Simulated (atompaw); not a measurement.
Pseudopotential generation for Hf

- system: hafnium (Hf, Z = 72), core [Xe] 4f14, reference valence 5d2 6s1 6p0 (an ion of charge +1), valence charge 4.
- method: PAW (atompaw) potential, PBEsol, scalar-relativistic, made with atompaw 4.2.0.5

Input:
```
Hf 72
GGA-PBESOL scalarrelativistic loggrid 2001 logderivrange -3 5 201
6 6 5 4 0 0
6 0 1
6 1 0
5 2 2
0 0 0
c
c
c
c
c
v
c
c
c
c
v
c
c
v
c
2
2.95 2.40 2.15 1.50
y
4.3
n
y
1.1
n
y
0.2
n
custom rrkj vanderbiltortho sinc
3 0 troulliermartins
2.95
2.95
2.95
1.50
2.80
2.95
```

The lines that ask for output files, and the closing END, are left off the end of the input.

Launched with:
```bash
atompaw < Hf.input > Hf.log
```

The program's output:
```
 Completed calculations for Hf (AE)

 Exchange-correlation type: GGA, Perdew-Burke-Ernzerhof modified (PBEsol)

 Radial integration grid is logarithmic
 r0 =   9.4764859E-05 h =   6.8230699E-03   n =      2001 rmax =   8.0000000E+01

 Scalar relativistic calculation

 AEatom converged in  43 iterations
   nz     =  72.00
   delta  =       6.556439470482E-16

 All Electron Orbital energies:
  n  l      occupancy      energy
  1  0      2.0000000E+00 -4.7973094E+03
  2  0      2.0000000E+00 -8.2087384E+02
  3  0      2.0000000E+00 -1.8741603E+02
  4  0      2.0000000E+00 -3.8143124E+01
  5  0      2.0000000E+00 -5.4384791E+00
  6  0      1.0000000E+00 -8.0903667E-01
  2  1      6.0000000E+00 -7.2088686E+02
  3  1      6.0000000E+00 -1.5755142E+02
  4  1      6.0000000E+00 -2.8345414E+01
  5  1      6.0000000E+00 -3.1275883E+00
  6  1      0.0000000E+00 -4.6545719E-01
  3  2      1.0000000E+01 -1.2220186E+02
  4  2      1.0000000E+01 -1.5689642E+01
  5  2      2.0000000E+00 -6.7980653E-01
  4  3      1.4000000E+01 -1.7502843E+00

 Total energy
   Total                    :   -30146.73525662141765

 ---
 Completed calculations for Hf (SC)

 Exchange-correlation type: GGA, Perdew-Burke-Ernzerhof modified (PBEsol)

 Radial integration grid is logarithmic
 r0 =   9.4764859E-05 h =   6.8230699E-03   n =      2001 rmax =   8.0000000E+01

 Scalar relativistic calculation

 SCatom converged in   3 iterations
   nz     =  72.00
   delta  =       6.723436197486E-17

 Valence Electron Orbital energies:
  n  l      occupancy      energy
   6  0      1.0000000E+00 -8.0903667E-01
   6  1      0.0000000E+00 -4.6545719E-01
   5  2      2.0000000E+00 -6.7980653E-01

 Total energy
   Total                    :   -30146.73525662383690
   Valence                  :     -608.17946383439687

 PAW parameters:
       lmax =            2
         rc =    2.9637433141558343
        irc =         1518
   rc_shape =    2.4151315163096023
    rc_vloc =    2.1506211993138438
    rc_core =    1.5082323422078248
   Vloc: Norm-conserving Troullier-Martins with l= 3;e=   0.0000E+00
   Projector type: RRKJ pseudization + Vanderbilt ortho.
   Sinc^2 compensation charge shape zeroed at   2.4151E+00

 Number of basis functions     6
 No.   n  nodes  l      Energy         Cp coeff         Occ
  1    6    5    0   -0.8090367E+00  0.1407819E+02  0.1000000E+01
  2  999    6    0    0.4300000E+01  0.1106348E+00  0.0000000E+00
  3    6    4    1   -0.4654572E+00  0.7648765E+01  0.0000000E+00
  4  999    5    1    0.1100000E+01  0.9490780E-01  0.0000000E+00
  5    5    2    2   -0.6798065E+00 -0.4131619E+01  0.2000000E+01
  6  999    3    2    0.2000000E+00  0.3751845E+00  0.0000000E+00

 Eigenvalues of overlap operator (in the basis of projectors):
    1       -1.75970596E+03
    2       -1.57032462E-01
    3       -4.05654886E-02
    4        6.60173164E+00
    5        1.56643192E+01
    6        3.10415402E+01

The overlap operator has at least one negative eigenvalue!
It might be not positive definite...
Program is stopping.
This probably means that your projectors are too similar
or that your PAW basis is incomplete.
Advice: try to change your input parameters (f.i. : reference energies).
```

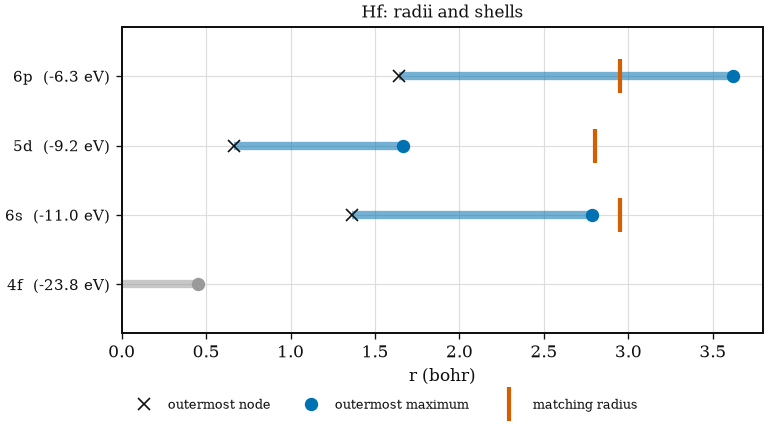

*Outer shells of the all-electron reference atom: each bar runs from the outermost node (or the nucleus) to the outermost maximum of u(r); the tick is the radius chosen for the pseudo-wave. Shells without a tick have no pseudo-wave of their own. Levels, nodes and maxima are from ld1.x, scalar-relativistic.*

- Radii against the shells: 6s: 2.95 bohr, outside the maximum; 5d: 2.80 bohr, outside the maximum; 6p: 2.95 bohr, between node and maximum.

Outcome:

```tsv
quantity	value
outcome	ended with an error
hardware	1 CPU thread, shared host
wall time	13 s
```

Diagnosis:

The generator stopped with the message “atompaw: The overlap operator has at least one negative eigenvalue!”. In words: the overlap operator built from these waves and projectors is not positive definite.
